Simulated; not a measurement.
# Neighbours in ZnSnN₂, shell by shell

ZnSnN₂, tetragonal, space group I4̄2d (No. 122); a = 4.799 Å and c = 9.668 Å. Cell and atoms were relaxed with PBE.

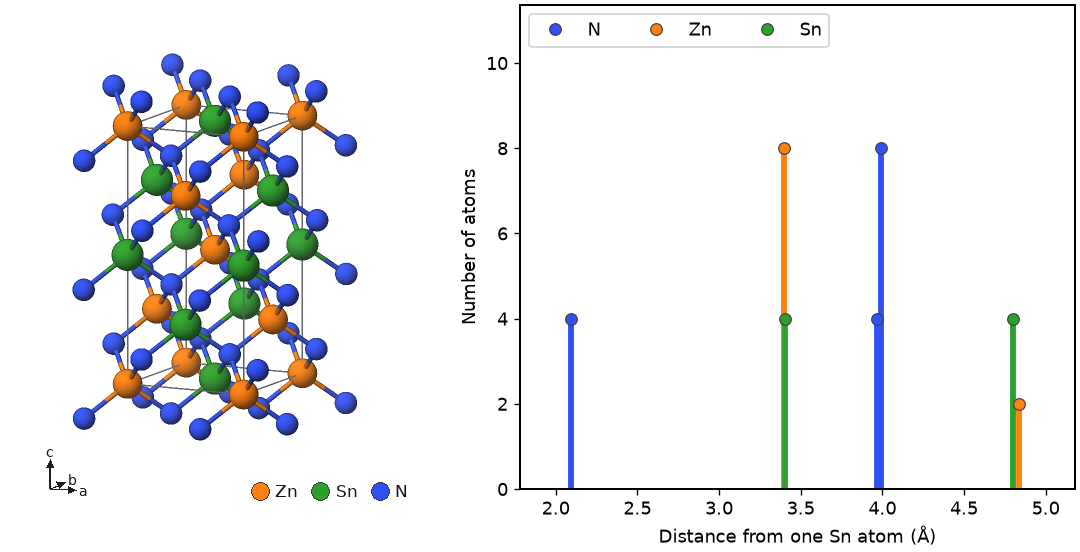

Counting outward from one Sn, the atoms come in shells: 4 N at 2.09 Å, 8 Zn at 3.40 Å, 4 Sn at 3.41 Å and 4 N at 3.97 Å. These are the distances at which a pair distribution function of the crystal peaks. The nearest other Sn atoms lie 3.41 Å away, 1.63 times as far as the first shell.

| distance (Å) | element | atoms |
| --- | --- | --- |
| 2.093 | N | 4 |
| 3.400 | Zn | 8 |
| 3.406 | Sn | 4 |
| 3.966 | N | 4 |
| 3.992 | N | 8 |
| 4.799 | Sn | 4 |
| 4.834 | Zn | 2 |

This arrangement was built for the calculation; it isn't taken from a measured crystal.

Run time: 50 s on 4 threads of Intel Xeon 6975P-C (Granite Rapids), shared host (cell relaxation, PBE, ZnSnN2, 8 atoms, k-mesh 10×10×10, cutoff 420 eV).
